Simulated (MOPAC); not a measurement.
## Run report: C2H6F2GeO, frequency calculation (part 2 of 3)

Continued. System: C2H6F2GeO, SMILES CC[O][GeH]([F])[F]. Method: PM6-D3H4, closed shell, dispersion D3H4 (MOPAC 23.2.5). The geometry was optimised with PM6-D3H4.

Geometry of the input (Å):
```
C  -0.6239  -1.1289  0.6605
C  0.7277  -0.5915  0.2101
O  0.7087  0.8146  0.0039
Ge -0.2948  1.8011  -1.0113
F  -0.3228  0.9810  -2.5308
F  -1.9128  1.6460  -0.4267
H  -0.5092  -2.1663  1.0452
H  -1.3522  -1.1409  -0.1840
H  -1.0399  -0.4857  1.4715
H  1.0623  -1.0641  -0.7431
H  1.4955  -0.6896  1.0183
H  0.1822  3.1816  -1.0558
```

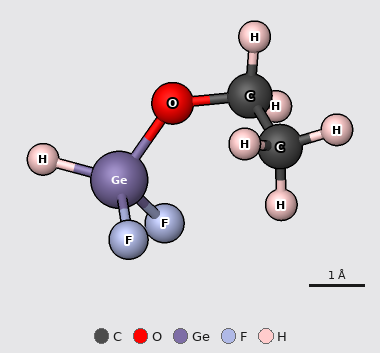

**Figure 1.** The structure as given in the input (ball-and-stick view, seen at a tilt). Sticks mark near contacts.

The program's output, continued
```
           1    0.0831   -0.0316   -0.0834    0.0057    0.0031    0.0077   -0.0051   -0.0658
           2   -0.0362    0.0070   -0.0227    0.0108    0.0032   -0.0251    0.0258   -0.0066
           3    0.0141    0.0255   -0.0134   -0.0051   -0.0367   -0.0076   -0.0049   -0.0021
           4   -0.0735    0.0385    0.1169   -0.0578   -0.0010    0.0152    0.0149   -0.0071
           5    0.0817    0.0071    0.1125   -0.0175    0.0091   -0.0141   -0.0238   -0.0045
           6   -0.0076    0.0052   -0.0014    0.0008   -0.0008    0.0010    0.0024   -0.0001
           7   -0.0089   -0.0054   -0.0241    0.0044   -0.0004   -0.0005   -0.0012    0.0025
           8   -0.0521   -0.0095   -0.0943   -0.0255    0.0051   -0.0060   -0.0084    0.0034
           9    0.0040   -0.0202    0.0202    0.0053   -0.0012    0.0012    0.0017   -0.0005
          10   -0.0004    0.0006    0.0001   -0.0003    0.0002   -0.0003    0.0001   -0.0001
          11    0.0013   -0.0000    0.0028    0.0009   -0.0002    0.0002    0.0002   -0.0003
          12   -0.0012    0.0001   -0.0016   -0.0012    0.0002   -0.0002   -0.0005    0.0002
          13    0.0001   -0.0001   -0.0002    0.0000   -0.0001    0.0001   -0.0001    0.0001
          14   -0.0003   -0.0001   -0.0006    0.0000   -0.0000   -0.0001    0.0002    0.0001
          15   -0.0006   -0.0003   -0.0015    0.0004   -0.0000   -0.0000    0.0003   -0.0001
          16   -0.0002   -0.0006   -0.0017    0.0005   -0.0002    0.0003   -0.0002   -0.0002
          17    0.0001    0.0002    0.0004   -0.0002   -0.0001   -0.0001    0.0001   -0.0000
          18   -0.0001   -0.0001   -0.0003    0.0001   -0.0000   -0.0001    0.0001   -0.0000
          19   -0.1105   -0.0257   -0.1714    0.0194   -0.0608    0.0552   -0.0405    0.2858
          20    0.0382    0.0012    0.0452    0.0121    0.1004    0.0107    0.0181   -0.0977
          21   -0.0125   -0.0046    0.0019    0.0447    0.3122    0.1322   -0.0113    0.0669
          22    0.1872    0.0424   -0.0601   -0.0188    0.1124   -0.0197    0.0531    0.2824
          23    0.0313   -0.0086    0.0356    0.0379    0.0708    0.2508   -0.1806    0.1003
          24   -0.0247   -0.0069    0.0087    0.0099   -0.0295    0.0845   -0.0762   -0.0896
          25    0.1619   -0.1020    0.0676   -0.0585   -0.0905   -0.1115    0.0536    0.2457
          26    0.0396   -0.0103    0.0308   -0.0155   -0.2297    0.0597   -0.1194    0.0845
          27    0.0043   -0.0056    0.0067    0.0008    0.1662   -0.1207    0.1436    0.0517
          28   -0.0181    0.2928   -0.0143    0.3143    0.0015   -0.0845   -0.0869    0.0150
          29    0.0917    0.2375   -0.0384    0.2006   -0.0791    0.1159    0.1799    0.0090
          30   -0.0106   -0.0164    0.0196    0.0301    0.0467   -0.1133   -0.1513    0.0057
          31   -0.1576   -0.2229    0.2038    0.3077    0.0118   -0.0892   -0.0806    0.0115
          32   -0.0172   -0.2433    0.1398    0.1885   -0.0758    0.1198    0.1899    0.0041
          33    0.0089   -0.0024   -0.0089   -0.0477   -0.0427    0.0946    0.1232   -0.0082
          34   -0.0088   -0.0086   -0.0122    0.0009   -0.0005    0.0009   -0.0002   -0.0001
          35    0.0077    0.0062    0.0124   -0.0002    0.0004   -0.0010    0.0003    0.0002
          36   -0.0074   -0.0105   -0.0234    0.0052   -0.0008    0.0003    0.0012    0.0003

   Root No.      25        26        27        28        29        30

                25 A      26 A      27 A      28 A      29 A      30 A

                2459.2    2628.9    2666.9    2671.0    2742.4    2853.3

           1   -0.0001    0.0003   -0.0005    0.0000   -0.0035   -0.0206
           2    0.0001    0.0005    0.0026   -0.0470    0.0042   -0.0004
           3   -0.0001    0.0125   -0.0383   -0.0027   -0.0007    0.0004
           4    0.0009    0.0007    0.0006   -0.0013   -0.0219   -0.0054
           5    0.0005   -0.0035   -0.0013   -0.0008    0.0236   -0.0004
           6    0.0008   -0.0407   -0.0148   -0.0021   -0.0033    0.0000
           7   -0.0012    0.0001    0.0001    0.0003    0.0007    0.0003
           8   -0.0022    0.0005    0.0001    0.0005    0.0048    0.0007
           9   -0.0003   -0.0017   -0.0007   -0.0001   -0.0005   -0.0001
          10   -0.0078   -0.0000    0.0000   -0.0000    0.0000    0.0000
          11   -0.0093   -0.0000   -0.0000    0.0000    0.0000   -0.0001
          12   -0.0024    0.0000    0.0001    0.0000   -0.0000    0.0000
          13   -0.0005    0.0000   -0.0000    0.0000   -0.0000   -0.0000
          14   -0.0011   -0.0000   -0.0000   -0.0000    0.0000    0.0000
          15   -0.0011    0.0000   -0.0000   -0.0000    0.0001   -0.0000
          16   -0.0017    0.0000   -0.0000    0.0001    0.0000   -0.0001
          17   -0.0004    0.0000   -0.0000    0.0000   -0.0000    0.0000
          18   -0.0001    0.0000   -0.0001   -0.0000    0.0000   -0.0000
          19    0.0002    0.0093   -0.0408    0.1597   -0.0176    0.0994
          20    0.0002    0.0261   -0.1056    0.3914   -0.0389    0.3007
          21   -0.0000    0.0048   -0.0033   -0.1068    0.0101   -0.0736
          22   -0.0004   -0.0480    0.1391   -0.0410    0.0037    0.1010
          23   -0.0000    0.0380   -0.1008   -0.0065    0.0008   -0.0852
          24    0.0002   -0.1163    0.3200   -0.1059    0.0068    0.2867
          25   -0.0002    0.0368   -0.0919   -0.1249    0.0061    0.0977
          26    0.0000   -0.0725    0.1736    0.1995   -0.0060   -0.2097
          27    0.0001   -0.0660    0.1513    0.2465   -0.0099   -0.2194
          28    0.0001   -0.1373   -0.0483    0.0022    0.1457    0.0035
          29    0.0013    0.1782    0.0601   -0.0067   -0.1967   -0.0029
          30   -0.0001    0.2695    0.0917   -0.0123   -0.3535   -0.0049
          31   -0.0009    0.1254    0.0412    0.0140    0.1529    0.0031
          32   -0.0061   -0.1383   -0.0424   -0.0179   -0.1674   -0.0020
          33    0.0023    0.2700    0.0822    0.0382    0.4012    0.0052
          34    0.6151   -0.0006   -0.0002    0.0000   -0.0007   -0.0002
          35    0.7281   -0.0010   -0.0003   -0.0003   -0.0012    0.0002
          36    0.1873   -0.0002   -0.0002   -0.0000    0.0003   -0.0002

           MASS-WEIGHTED COORDINATE ANALYSIS (NORMAL COORDINATES)

   Root No.       1         2         3         4         5         6         7         8

                 1 A       2 A       3 A       4 A       5 A       6 A       7 A       8 A

                  31.9     104.5     136.2     163.0     182.1     198.1     246.5     445.7

           1   -0.0971    0.0982    0.0169   -0.1151    0.0628   -0.0208    0.1380   -0.2854
           2    0.0563   -0.3047   -0.3950   -0.1931    0.0015   -0.1357    0.2652   -0.2847
           3    0.5327    0.1016    0.1570    0.0369    0.0165    0.0139   -0.0741    0.0079
           4   -0.0954    0.0978    0.0137   -0.1131    0.0630   -0.0184    0.1370   -0.2392
           5   -0.0800   -0.0563   -0.0956    0.0951   -0.1078   -0.0125    0.0965    0.3284
           6   -0.2211   -0.3182    0.3380   -0.0206    0.0675   -0.1709   -0.1906   -0.0605
           7   -0.0249   -0.2172   -0.2535   -0.3635    0.1469   -0.2012    0.0076    0.6222
           8   -0.1274    0.0772   -0.0212    0.2032   -0.1728    0.0687    0.1951    0.0715
           9   -0.1463    0.1061    0.0734    0.1020   -0.3168    0.1102    0.5383    0.1192
          10   -0.0281   -0.0175    0.0493    0.0845   -0.3483    0.1752   -0.2040   -0.0329
          11    0.0237    0.1165   -0.1478    0.1101   -0.0418    0.0978   -0.4621   -0.0663
          12    0.0413    0.0432   -0.0724   -0.3230   -0.0624    0.0407   -0.0378    0.0256
          13    0.3634   -0.0652   -0.0558    0.3433    0.4740   -0.1835    0.1315    0.0327
          14    0.2863   -0.4035    0.4782   -0.0937   -0.1352    0.0030    0.1876    0.0215
          15   -0.0661    0.2193   -0.2853   -0.0839    0.0769    0.0203   -0.2113   -0.0468
          16   -0.0886    0.0886    0.1363    0.0321   -0.0384    0.0484    0.0035   -0.0100
          17   -0.2030    0.4658    0.3329   -0.2052    0.4720   -0.1182    0.1844    0.0754
          18   -0.2209   -0.1831   -0.1365    0.6257    0.2343   -0.0516    0.0775   -0.0217
          19   -0.0200    0.0944    0.0541    0.0275   -0.0095    0.0159    0.0023    0.1294
          20    0.0196   -0.1380   -0.1376   -0.0915    0.0634    0.0811    0.1021   -0.1622
          21    0.1793   -0.0754    0.0257   -0.0437    0.2204    0.5240    0.0221    0.0349
          22   -0.1633   -0.0637    0.0268   -0.0608    0.0380   -0.0432    0.0172   -0.1591
          23    0.0578    0.0293   -0.1266   -0.0164   -0.1997   -0.5152    0.0627   -0.1963
          24    0.2212    0.1013    0.0331    0.0343   -0.0614   -0.1196   -0.0156    0.0022
          25    0.1027    0.0618   -0.0625   -0.0613    0.0254    0.0151    0.0951   -0.2232
          26    0.0055   -0.2020   -0.1379   -0.1172    0.1668    0.3226    0.1136   -0.1519
          27    0.2303    0.1545    0.0338    0.0555   -0.1491   -0.3264   -0.0252   -0.0114
          28   -0.1669   -0.0156    0.0628   -0.0169    0.0200   -0.0175    0.0174   -0.1028
          29    0.0304    0.1036   -0.0703    0.0640   -0.1007    0.0622    0.1534    0.1088
          30   -0.1598   -0.1833    0.1506   -0.0201    0.0615   -0.0928   -0.1390   -0.0492
          31    0.0983    0.1250   -0.0075   -0.0056    0.0036    0.0390    0.0603   -0.0772
          32   -0.1025   -0.1046    0.0644    0.0254    0.0345   -0.0489   -0.1186    0.0267
          33   -0.1514   -0.1712    0.1433   -0.0177    0.0540   -0.0875   -0.1288   -0.0390
          34   -0.0420    0.0339    0.0628    0.0057   -0.0322    0.0271   -0.0274   -0.0541
          35    0.0157   -0.0092   -0.0808    0.0276   -0.0172    0.0061   -0.0327    0.0806
          36    0.0826   -0.0244    0.0584   -0.0823    0.0251   -0.0044   -0.0425   -0.1503

   Root No.       9        10        11        12        13        14        15        16

                 9 A      10 A      11 A      12 A      13 A      14 A      15 A      16 A

                 585.5     605.8     607.9     651.9     677.4     851.3     967.5    1095.1

           1   -0.0599   -0.0335   -0.0231   -0.0075   -0.0115    0.0101    0.1982    0.0513
           2   -0.0622   -0.0168   -0.0058   -0.0099   -0.0010    0.0307    0.3561   -0.0245
           3    0.0046   -0.0045   -0.0067   -0.0003    0.0027    0.1166   -0.0114   -0.3620
           4   -0.0400   -0.0095    0.0007   -0.0028   -0.0029    0.0124   -0.0017   -0.0514
           5   -0.4390    0.0468    0.0134   -0.1001   -0.0190    0.0240    0.1363    0.0445
           6    0.1049    0.0035    0.0156    0.0113    0.0073    0.2871   -0.0227    0.4818
           7    0.2073    0.0952    0.1305   -0.0141    0.0015   -0.0343   -0.1774   -0.0183
           8   -0.3458   -0.0080   -0.0548   -0.0463   -0.0069   -0.0133   -0.4233   -0.0227
           9    0.5092    0.1117    0.1240    0.0393    0.0233   -0.1093    0.1072   -0.1315
          10    0.0540    0.1009   -0.3385   -0.2031   -0.2062    0.0076    0.0018    0.0073
          11    0.3767   -0.0811    0.1983   -0.0528    0.1322   -0.0112    0.0630    0.0020
          12   -0.2085   -0.3724   -0.0707   -0.2348    0.1669    0.0010   -0.0398    0.0054
          13    0.0184   -0.0837    0.0348   -0.0334   -0.0109    0.0001   -0.0016   -0.0006
          14   -0.0559    0.1114   -0.0220    0.2788   -0.2161    0.0039   -0.0016   -0.0024
          15   -0.1323    0.4010    0.0141    0.5435   -0.4273    0.0042   -0.0025   -0.0030
          16   -0.1958   -0.1049    0.4102    0.4981    0.5290    0.0000   -0.0057   -0.0011
          17    0.0550    0.0485   -0.1874   -0.0987   -0.0833    0.0012    0.0005    0.0006
          18    0.0186    0.0564   -0.0272   -0.0440   -0.0098    0.0015    0.0006   -0.0016
          19   -0.1582    0.0171    0.0069   -0.0436   -0.0082   -0.0600    0.6332    0.1138
          20    0.0360   -0.0143   -0.0077    0.0138    0.0012   -0.0115   -0.1471   -0.0012
          21   -0.0084    0.0021   -0.0031   -0.0017   -0.0005   -0.1648    0.0200    0.1041
          22    0.0463   -0.0188   -0.0011    0.0093    0.0010    0.4219   -0.1226   -0.4284
          23    0.0343   -0.0154   -0.0156    0.0161   -0.0004   -0.0190   -0.1363    0.0056
          24   -0.0091    0.0013   -0.0063    0.0014   -0.0009   -0.1736    0.0112    0.1135
          25    0.0575   -0.0242   -0.0181    0.0286   -0.0015   -0.3717   -0.2891    0.3756
          26    0.0331   -0.0131   -0.0105    0.0122   -0.0002   -0.0092   -0.1232    0.0146
          27   -0.0066   -0.0018   -0.0030    0.0029    0.0009   -0.1741    0.0036    0.1015
          28   -0.0270   -0.0162   -0.0199    0.0036   -0.0006   -0.3644   -0.0661   -0.1353
          29   -0.0702    0.0239    0.0286   -0.0303   -0.0073    0.1877   -0.1057    0.2937
          30   -0.0034   -0.0122   -0.0224    0.0094    0.0044   -0.2398    0.0336   -0.1278
          31   -0.0448   -0.0163   -0.0098   -0.0070   -0.0057    0.3887   -0.0871    0.1079
          32   -0.2188   -0.0335   -0.0635   -0.0231   -0.0033   -0.2297   -0.0606   -0.3116
          33   -0.0031   -0.0141   -0.0229    0.0071    0.0049   -0.2244    0.0129   -0.0935
          34   -0.0435   -0.2096    0.5400   -0.1934   -0.4411   -0.0210   -0.0237   -0.0152
          35    0.1000   -0.0252   -0.5132    0.2421    0.2850    0.0184    0.0300    0.0117
          36   -0.1131    0.7573    0.1905   -0.3893    0.3445   -0.0145   -0.0440   -0.0132

   Root No.      17        18        19        20        21        22        23        24

                17 A      18 A      19 A      20 A      21 A      22 A      23 A      24 A

                1133.2    1152.3    1175.0    1322.5    1342.6    1353.3    1361.0    1397.6

           1    0.4524   -0.1951   -0.3522    0.0341    0.0213    0.0597   -0.0374   -0.4031
           2   -0.1971    0.0433   -0.0956    0.0644    0.0217   -0.1937    0.1895   -0.0404
           3    0.0765    0.1574   -0.0565   -0.0304   -0.2522   -0.0584   -0.0359   -0.0127
           4   -0.4001    0.2379    0.4935   -0.3435   -0.0067    0.1169    0.1095   -0.0437
           5    0.4447    0.0441    0.4748   -0.1038    0.0626   -0.1089   -0.1751   -0.0273
           6   -0.0414    0.0324   -0.0058    0.0045   -0.0054    0.0076    0.0180   -0.0008
           7   -0.0560   -0.0386   -0.1174    0.0299   -0.0034   -0.0047   -0.0098    0.0175
           8   -0.3270   -0.0678   -0.4597   -0.1751    0.0405   -0.0537   -0.0708    0.0238
           9    0.0251   -0.1444    0.0982    0.0364   -0.0094    0.0110    0.0142   -0.0038
          10   -0.0050    0.0084    0.0007   -0.0046    0.0027   -0.0060    0.0018   -0.0015
          11    0.0179   -0.0006    0.0296    0.0129   -0.0027    0.0031    0.0042   -0.0050
          12   -0.0159    0.0019   -0.0165   -0.0170    0.0034   -0.0043   -0.0085    0.0023
          13    0.0010   -0.0009   -0.0009    0.0001   -0.0006    0.0009   -0.0007    0.0004
          14   -0.0022   -0.0006   -0.0032    0.0002   -0.0004   -0.0005    0.0014    0.0008
          15   -0.0038   -0.0024   -0.0080    0.0029   -0.0004   -0.0004    0.0027   -0.0009
          16   -0.0011   -0.0043   -0.0090    0.0035   -0.0013    0.0026   -0.0015   -0.0017
          17    0.0010    0.0016    0.0024   -0.0012   -0.0008   -0.0013    0.0006   -0.0000
          18   -0.0009   -0.0007   -0.0017    0.0004   -0.0003   -0.0007    0.0009   -0.0001
          19   -0.1742   -0.0460   -0.2097    0.0334   -0.1211    0.1232   -0.0862    0.5071
          20    0.0602    0.0021    0.0553    0.0207    0.1999    0.0238    0.0386   -0.1734
          21   -0.0197   -0.0083    0.0024    0.0770    0.6217    0.2948   -0.0240    0.1186
          22    0.2952    0.0758   -0.0735   -0.0324    0.2239   -0.0440    0.1130    0.5012
          23    0.0493   -0.0154    0.0435    0.0652    0.1411    0.5594   -0.3844    0.1780
          24   -0.0389   -0.0124    0.0107    0.0171   -0.0587    0.1886   -0.1622   -0.1591
          25    0.2553   -0.1827    0.0827   -0.1007   -0.1802   -0.2487    0.1141    0.4360
          26    0.0625   -0.0185    0.0376   -0.0266   -0.4573    0.1332   -0.2540    0.1499
          27    0.0067   -0.0100    0.0082    0.0014    0.3309   -0.2692    0.3056    0.0917
          28   -0.0285    0.5243   -0.0175    0.5412    0.0030   -0.1886   -0.1849    0.0266
          29    0.1446    0.4252   -0.0469    0.3453   -0.1575    0.2585    0.3828    0.0159
          30   -0.0167   -0.0294    0.0240    0.0518    0.0930   -0.2527   -0.3220    0.0100
          31   -0.2485   -0.3991    0.2492    0.5298    0.0235   -0.1990   -0.1715    0.0203
          32   -0.0271   -0.4357    0.1710    0.3245   -0.1510    0.2673    0.4041    0.0072
          33    0.0141   -0.0042   -0.0109   -0.0822   -0.0849    0.2109    0.2621   -0.0145
          34   -0.0138   -0.0154   -0.0149    0.0015   -0.0009    0.0020   -0.0005   -0.0001
          35    0.0121    0.0110    0.0152   -0.0003    0.0009   -0.0023    0.0007    0.0004
          36   -0.0116   -0.0189   -0.0287    0.0089   -0.0017    0.0006    0.0026    0.0006

   Root No.      25        26        27        28        29        30

                25 A      26 A      27 A      28 A      29 A      30 A

                2459.2    2628.9    2666.9    2671.0    2742.4    2853.3

           1   -0.0002    0.0020   -0.0036    0.0003   -0.0188   -0.1270
           2    0.0005    0.0034    0.0179   -0.2754    0.0227   -0.0024
           3   -0.0004    0.0811   -0.2639   -0.0159   -0.0038    0.0026
           4    0.0033    0.0047    0.0038   -0.0078   -0.1176   -0.0331
           5    0.0017   -0.0229   -0.0086   -0.0047    0.1270   -0.0024
           6    0.0030   -0.2645   -0.1022   -0.0121   -0.0178    0.0002
           7   -0.0049    0.0008    0.0004    0.0021    0.0044    0.0021
           8   -0.0088    0.0039    0.0007    0.0035    0.0299    0.0053
           9   -0.0012   -0.0130   -0.0054   -0.0009   -0.0029   -0.0007
          10   -0.0681   -0.0001    0.0001   -0.0002    0.0001    0.0003
          11   -0.0806   -0.0006   -0.0002    0.0004    0.0002   -0.0010
          12   -0.0208    0.0002    0.0010    0.0000   -0.0003    0.0007
          13   -0.0020    0.0002   -0.0003    0.0001   -0.0001   -0.0001
          14   -0.0049   -0.0001   -0.0004   -0.0001    0.0002    0.0001
          15   -0.0048    0.0001   -0.0003   -0.0000    0.0005   -0.0004
          16   -0.0074    0.0001   -0.0001    0.0004    0.0002   -0.0005
          17   -0.0017    0.0000   -0.0002    0.0002   -0.0003    0.0003
          18   -0.0003    0.0002   -0.0006   -0.0003    0.0001   -0.0000
          19    0.0002    0.0176   -0.0814    0.2707   -0.0274    0.1777
          20    0.0002    0.0492   -0.2107    0.6635   -0.0606    0.5380
          21   -0.0000    0.0090   -0.0066   -0.1810    0.0157   -0.1316
          22   -0.0005   -0.0905    0.2777   -0.0695    0.0058    0.1807
          23   -0.0000    0.0716   -0.2012   -0.0111    0.0013   -0.1524
          24    0.0002   -0.2190    0.6387   -0.1795    0.0106    0.5128
          25   -0.0002    0.0693   -0.1835   -0.2118    0.0095    0.1748
          26    0.0000   -0.1367    0.3465    0.3382   -0.0094   -0.3751
          27    0.0001   -0.1242    0.3019    0.4180   -0.0153   -0.3924
          28    0.0001   -0.2586   -0.0964    0.0037    0.2267    0.0062
          29    0.0014    0.3357    0.1199   -0.0113   -0.3061   -0.0053
          30   -0.0001    0.5076    0.1829   -0.0209   -0.5503   -0.0088
          31   -0.0010    0.2363    0.0821    0.0238    0.2381    0.0056
          32   -0.0062   -0.2605   -0.0845   -0.0304   -0.2607   -0.0036
          33    0.0023    0.5087    0.1641    0.0648    0.6246    0.0093
          34    0.6295   -0.0012   -0.0004    0.0001   -0.0010   -0.0004
          35    0.7451   -0.0018   -0.0006   -0.0005   -0.0019    0.0003
          36    0.1917   -0.0004   -0.0005   -0.0000    0.0005   -0.0003

          DESCRIPTION OF VIBRATIONS
```

The MOPAC run behind this (12 atoms in its input) took 0.34 s on one thread of AMD EPYC 7R43 (Zen 3). The command was `mopac input.mop`. The host was shared, so the time is rough.
